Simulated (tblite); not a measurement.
**C₅H₁₀B₂Cl₂: geometry relaxation (part 4 of 4)**

Continued. System: C₅H₁₀B₂Cl₂. Method: GFN2-xTB geometry optimisation, gas phase (tblite 0.8.0). It belongs to a series of runs on one base structure; here: H on C replaced by BCl2.

Geometry of the input (Å):
```
Cl 2.0210  0.7951  2.3104
B  2.3478  -0.2122  0.7867
Cl 4.0392  0.0443  0.0528
C  1.1657  -0.3316  -0.2713
B  0.5433  1.1013  -0.5106
C  -1.0290  1.3698  -0.5062
C  -1.7630  0.0663  -0.4074
C  -1.1085  -0.7056  0.7409
C  0.1342  -1.3533  0.1307
H  1.5850  -0.6730  -1.2399
H  1.2786  1.8962  -1.0083
H  -1.2672  1.8856  -1.4605
H  -1.2260  2.0074  0.3934
H  -2.8466  0.1674  -0.2869
H  -1.5314  -0.5145  -1.3233
H  -1.7835  -1.5203  1.0954
H  -0.8486  -0.0136  1.5495
H  -0.2294  -1.8317  -0.8177
H  0.5085  -2.1682  0.7649
```

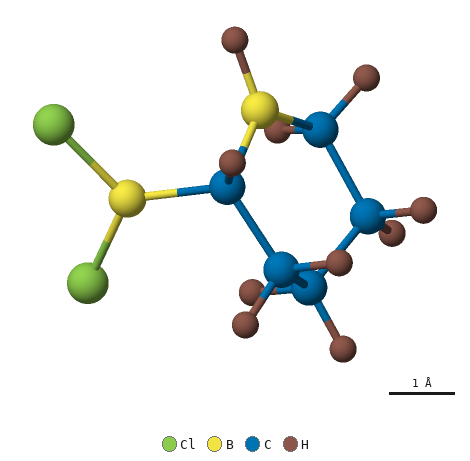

The geometry at step 75 of the log (ball-and-stick view, seen at a tilt).

Trajectory as extended XYZ, continued:
```
19
Properties=species:S:1:pos:R:3:forces:R:3 step=67 energy=-746.64164
Cl    1.8063   -0.1471    2.4884    0.0090   0.0040   0.0200
B     2.2050    0.0751    0.8312    0.0210  -0.0050  -0.0070
Cl    3.7391    0.7859    0.4809   -0.0040   0.0100  -0.0120
C     1.2198   -0.3399   -0.3396   -0.0010   0.0000   0.0080
B     0.5984    0.9985   -0.9279    0.0070   0.0030   0.0020
C    -0.9062    1.3455   -0.6620    0.0040   0.0020  -0.0070
C    -1.7932    0.1629   -0.2589    0.0010   0.0070  -0.0080
C    -1.0675   -0.7581    0.7150   -0.0070   0.0040   0.0000
C     0.1582   -1.3867    0.0585   -0.0020  -0.0070   0.0040
H     1.8468   -0.7609   -1.1344    0.0040   0.0070   0.0000
H     1.2917    1.7490   -1.4999    0.0050  -0.0020  -0.0060
H    -1.3668    1.8816   -1.4947   -0.0060   0.0050   0.0020
H    -0.8895    2.0683    0.1641   -0.0030  -0.0160   0.0050
H    -2.7214    0.5229    0.1908    0.0020  -0.0040  -0.0040
H    -2.0583   -0.4050   -1.1535   -0.0130   0.0040   0.0000
H    -1.7424   -1.5505    1.0449   -0.0080  -0.0050  -0.0090
H    -0.7623   -0.1921    1.5952   -0.0020   0.0010   0.0100
H    -0.1624   -1.9167   -0.8406   -0.0060   0.0020  -0.0150
H     0.5948   -2.1236    0.7351   -0.0020  -0.0090   0.0190
19
Properties=species:S:1:pos:R:3:forces:R:3 step=69 energy=-746.64182
Cl    1.8084   -0.1422    2.4896    0.0140   0.0010   0.0060
B     2.2077    0.0735    0.8308    0.0010   0.0040  -0.0060
Cl    3.7401    0.7852    0.4768    0.0010   0.0060  -0.0090
C     1.2194   -0.3398   -0.3384    0.0100  -0.0140   0.0070
B     0.5991    0.9994   -0.9261    0.0050  -0.0120   0.0130
C    -0.9053    1.3456   -0.6612   -0.0140  -0.0010  -0.0010
C    -1.7930    0.1632   -0.2597   -0.0050  -0.0070  -0.0040
C    -1.0688   -0.7587    0.7149   -0.0010   0.0010  -0.0010
C     0.1579   -1.3873    0.0598    0.0000   0.0000  -0.0030
H     1.8442   -0.7593   -1.1361    0.0030   0.0040   0.0100
H     1.2930    1.7488   -1.4979    0.0100   0.0070  -0.0100
H    -1.3654    1.8809   -1.4944   -0.0090   0.0160  -0.0030
H    -0.8908    2.0674    0.1656    0.0010  -0.0080   0.0040
H    -2.7226    0.5222    0.1886    0.0140  -0.0010  -0.0040
H    -2.0579   -0.4040   -1.1551   -0.0070   0.0000   0.0010
H    -1.7441   -1.5516    1.0431   -0.0050   0.0030  -0.0070
H    -0.7640   -0.1929    1.5956   -0.0080  -0.0030   0.0080
H    -0.1625   -1.9167   -0.8399   -0.0010   0.0000  -0.0100
H     0.5948   -2.1247    0.7365   -0.0100   0.0040   0.0100
19
Properties=species:S:1:pos:R:3:forces:R:3 step=71 energy=-746.64201
Cl    1.8115   -0.1378    2.4906    0.0150  -0.0030  -0.0060
B     2.2091    0.0731    0.8300   -0.0150   0.0090   0.0050
Cl    3.7372    0.7902    0.4720    0.0130   0.0050  -0.0070
C     1.2196   -0.3417   -0.3373    0.0050  -0.0100   0.0030
B     0.6004    0.9986   -0.9250   -0.0010  -0.0060   0.0110
C    -0.9046    1.3449   -0.6619   -0.0070   0.0010   0.0010
C    -1.7933    0.1634   -0.2607    0.0000  -0.0110   0.0000
C    -1.0697   -0.7593    0.7140    0.0010  -0.0050  -0.0030
C     0.1576   -1.3891    0.0604   -0.0030   0.0040  -0.0030
H     1.8436   -0.7596   -1.1365    0.0040  -0.0030   0.0090
H     1.2961    1.7497   -1.4934    0.0010  -0.0040  -0.0060
H    -1.3649    1.8821   -1.4938   -0.0020   0.0130  -0.0010
H    -0.8893    2.0646    0.1666    0.0030   0.0010   0.0040
H    -2.7220    0.5232    0.1885    0.0090   0.0030   0.0010
H    -2.0607   -0.4021   -1.1562    0.0010  -0.0090   0.0000
H    -1.7462   -1.5520    1.0404   -0.0020   0.0040  -0.0030
H    -0.7651   -0.1943    1.5958   -0.0130  -0.0070  -0.0040
H    -0.1626   -1.9188   -0.8398    0.0070   0.0040   0.0050
H     0.5934   -2.1260    0.7391   -0.0150   0.0130  -0.0050
19
Properties=species:S:1:pos:R:3:forces:R:3 step=73 energy=-746.64213
Cl    1.8150   -0.1350    2.4911    0.0100  -0.0030  -0.0070
B     2.2089    0.0744    0.8294   -0.0030   0.0050   0.0090
Cl    3.7359    0.7929    0.4678    0.0100   0.0050  -0.0050
C     1.2197   -0.3434   -0.3366   -0.0050   0.0090   0.0000
B     0.6010    0.9978   -0.9240   -0.0040   0.0070   0.0000
C    -0.9046    1.3449   -0.6624    0.0070   0.0010   0.0000
C    -1.7933    0.1631   -0.2616    0.0020   0.0020  -0.0030
C    -1.0703   -0.7600    0.7130   -0.0050  -0.0010  -0.0050
C     0.1573   -1.3901    0.0607   -0.0030   0.0050  -0.0010
H     1.8442   -0.7604   -1.1356    0.0040  -0.0080   0.0060
H     1.2982    1.7504   -1.4903   -0.0090  -0.0170   0.0010
H    -1.3653    1.8842   -1.4933    0.0060   0.0020   0.0070
H    -0.8884    2.0633    0.1673    0.0020   0.0000   0.0030
H    -2.7208    0.5238    0.1885   -0.0020   0.0030   0.0030
H    -2.0620   -0.4015   -1.1571    0.0040  -0.0120   0.0010
H    -1.7481   -1.5520    1.0381   -0.0010  -0.0040  -0.0010
H    -0.7664   -0.1964    1.5959   -0.0120  -0.0030  -0.0050
H    -0.1621   -1.9205   -0.8393    0.0060   0.0020   0.0020
H     0.5913   -2.1262    0.7410   -0.0060   0.0060  -0.0040
19
Properties=species:S:1:pos:R:3:forces:R:3 step=75 energy=-746.64226
Cl    1.8197   -0.1317    2.4916    0.0060  -0.0010  -0.0070
B     2.2098    0.0758    0.8292    0.0140  -0.0010   0.0020
Cl    3.7393    0.7895    0.4627   -0.0050   0.0010   0.0010
C     1.2194   -0.3430   -0.3353   -0.0040   0.0170   0.0010
B     0.6010    0.9988   -0.9218   -0.0030   0.0020  -0.0100
C    -0.9049    1.3456   -0.6619    0.0060  -0.0020   0.0040
C    -1.7931    0.1627   -0.2628   -0.0050   0.0100  -0.0040
C    -1.0718   -0.7610    0.7122   -0.0080   0.0050  -0.0030
C     0.1570   -1.3898    0.0618    0.0010   0.0050   0.0000
H     1.8435   -0.7596   -1.1349    0.0010  -0.0070   0.0080
H     1.2984    1.7498   -1.4893   -0.0080  -0.0110   0.0020
H    -1.3652    1.8857   -1.4927    0.0090  -0.0030   0.0100
H    -0.8899    2.0633    0.1687    0.0020  -0.0030   0.0010
H    -2.7208    0.5233    0.1868   -0.0090   0.0010   0.0010
H    -2.0609   -0.4022   -1.1587    0.0050  -0.0040   0.0020
H    -1.7503   -1.5532    1.0352   -0.0020  -0.0080  -0.0030
H    -0.7703   -0.1987    1.5965   -0.0060   0.0050   0.0000
H    -0.1605   -1.9209   -0.8379    0.0020  -0.0020  -0.0080
H     0.5898   -2.1250    0.7431    0.0050  -0.0030   0.0040
19
Properties=species:S:1:pos:R:3:forces:R:3 step=77 energy=-746.64235
Cl    1.8233   -0.1309    2.4919    0.0060   0.0000  -0.0060
B     2.2118    0.0764    0.8295    0.0110  -0.0030  -0.0080
Cl    3.7421    0.7881    0.4597   -0.0130  -0.0020   0.0060
C     1.2193   -0.3416   -0.3339    0.0010   0.0020   0.0010
B     0.6009    0.9995   -0.9209   -0.0030  -0.0090  -0.0090
C    -0.9046    1.3459   -0.6611   -0.0050  -0.0020   0.0050
C    -1.7935    0.1629   -0.2636   -0.0070   0.0020   0.0010
C    -1.0736   -0.7616    0.7115   -0.0030   0.0030   0.0010
C     0.1569   -1.3888    0.0626    0.0020   0.0020   0.0030
H     1.8425   -0.7588   -1.1341    0.0010  -0.0040   0.0110
H     1.2980    1.7479   -1.4909    0.0000   0.0030  -0.0030
H    -1.3641    1.8863   -1.4917    0.0030   0.0010   0.0020
H    -0.8910    2.0632    0.1696    0.0040  -0.0030   0.0040
H    -2.7213    0.5235    0.1861   -0.0070   0.0000  -0.0060
H    -2.0604   -0.4028   -1.1593    0.0030   0.0050   0.0010
H    -1.7519   -1.5550    1.0322   -0.0010  -0.0040  -0.0050
H    -0.7744   -0.2005    1.5974   -0.0020   0.0060   0.0010
H    -0.1589   -1.9207   -0.8374    0.0020   0.0020  -0.0030
H     0.5892   -2.1236    0.7448    0.0070  -0.0010   0.0020
19
Properties=species:S:1:pos:R:3:forces:R:3 step=79 energy=-746.64243
Cl    1.8252   -0.1346    2.4920    0.0080   0.0000  -0.0020
B     2.2127    0.0769    0.8301   -0.0050  -0.0010  -0.0090
Cl    3.7396    0.7945    0.4600   -0.0070  -0.0010   0.0060
C     1.2197   -0.3413   -0.3331    0.0000  -0.0110  -0.0020
B     0.6011    0.9981   -0.9227   -0.0030  -0.0060   0.0000
C    -0.9039    1.3454   -0.6610   -0.0070   0.0020   0.0020
C    -1.7943    0.1638   -0.2632    0.0000  -0.0050   0.0050
C    -1.0745   -0.7616    0.7112    0.0030  -0.0030   0.0040
C     0.1567   -1.3885    0.0624    0.0000  -0.0020   0.0060
H     1.8437   -0.7600   -1.1316    0.0030  -0.0030   0.0040
H     1.2981    1.7452   -1.4942    0.0000   0.0070  -0.0060
H    -1.3631    1.8870   -1.4908   -0.0020   0.0030  -0.0060
H    -0.8891    2.0625    0.1698    0.0070  -0.0020   0.0080
H    -2.7213    0.5253    0.1874   -0.0050  -0.0010  -0.0090
H    -2.0619   -0.4024   -1.1583    0.0000   0.0100  -0.0030
H    -1.7527   -1.5560    1.0303    0.0010   0.0010  -0.0030
H    -0.7760   -0.2012    1.5979   -0.0020   0.0010  -0.0020
H    -0.1584   -1.9203   -0.8385    0.0050   0.0090   0.0080
H     0.5887   -2.1237    0.7447    0.0020   0.0030  -0.0020
19
Properties=species:S:1:pos:R:3:forces:R:3 step=81 energy=-746.64249
Cl    1.8274   -0.1395    2.4924    0.0060  -0.0020   0.0010
B     2.2122    0.0777    0.8305   -0.0130   0.0020   0.0010
Cl    3.7348    0.8036    0.4611    0.0000   0.0000   0.0020
C     1.2200   -0.3421   -0.3326   -0.0020  -0.0050  -0.0050
B     0.6012    0.9958   -0.9253   -0.0010   0.0050   0.0050
C    -0.9033    1.3451   -0.6611    0.0010   0.0030  -0.0010
C    -1.7948    0.1645   -0.2624    0.0050  -0.0020   0.0000
C    -1.0748   -0.7617    0.7112    0.0030  -0.0020   0.0010
C     0.1563   -1.3886    0.0621    0.0010  -0.0020   0.0050
H     1.8464   -0.7626   -1.1282    0.0020  -0.0040  -0.0070
H     1.2982    1.7427   -1.4978   -0.0060  -0.0010  -0.0050
H    -1.3628    1.8881   -1.4900   -0.0020  -0.0010  -0.0020
H    -0.8860    2.0618    0.1701    0.0070  -0.0050   0.0060
H    -2.7213    0.5272    0.1886   -0.0020  -0.0030  -0.0070
H    -2.0635   -0.4014   -1.1573   -0.0010   0.0080  -0.0050
H    -1.7534   -1.5560    1.0294    0.0030   0.0010   0.0010
H    -0.7760   -0.2016    1.5980   -0.0020  -0.0010   0.0000
H    -0.1585   -1.9191   -0.8397    0.0010   0.0060   0.0090
H     0.5881   -2.1247    0.7435    0.0010   0.0010   0.0020
19
Properties=species:S:1:pos:R:3:forces:R:3 step=83 energy=-746.64254
Cl    1.8297   -0.1419    2.4929    0.0020  -0.0020  -0.0010
B     2.2114    0.0784    0.8307   -0.0050   0.0020   0.0070
Cl    3.7329    0.8072    0.4614   -0.0010   0.0000   0.0010
C     1.2199   -0.3426   -0.3324    0.0010   0.0050  -0.0030
B     0.6010    0.9949   -0.9263    0.0020   0.0060   0.0020
C    -0.9032    1.3453   -0.6609    0.0050  -0.0010  -0.0010
C    -1.7948    0.1647   -0.2621    0.0020   0.0030  -0.0060
C    -1.0751   -0.7619    0.7113    0.0000   0.0040  -0.0020
C     0.1561   -1.3886    0.0625    0.0030   0.0010   0.0000
H     1.8478   -0.7640   -1.1264   -0.0030  -0.0020  -0.0080
H     1.2976    1.7412   -1.5006   -0.0070  -0.0040  -0.0020
H    -1.3628    1.8888   -1.4896   -0.0010  -0.0020   0.0060
H    -0.8842    2.0613    0.1711    0.0040  -0.0050   0.0010
H    -2.7217    0.5276    0.1880    0.0020  -0.0040  -0.0020
H    -2.0637   -0.4004   -1.1574    0.0010   0.0040  -0.0050
H    -1.7539   -1.5562    1.0289    0.0020   0.0000   0.0020
H    -0.7766   -0.2019    1.5981   -0.0020   0.0000   0.0050
H    -0.1584   -1.9177   -0.8397   -0.0050  -0.0040   0.0010
H     0.5879   -2.1252    0.7431    0.0010  -0.0020   0.0070
```

Key numbers:

| quantity | value |
| --- | --- |
| outcome | converged |
| total energy | −746.6425 eV |
| hardware | 1 CPU thread, shared host |
| wall time | 1.3 s |
| peak memory | 0.18 GiB |

Hardware: one thread of Arm Neoverse N1. The machine was shared with other jobs.
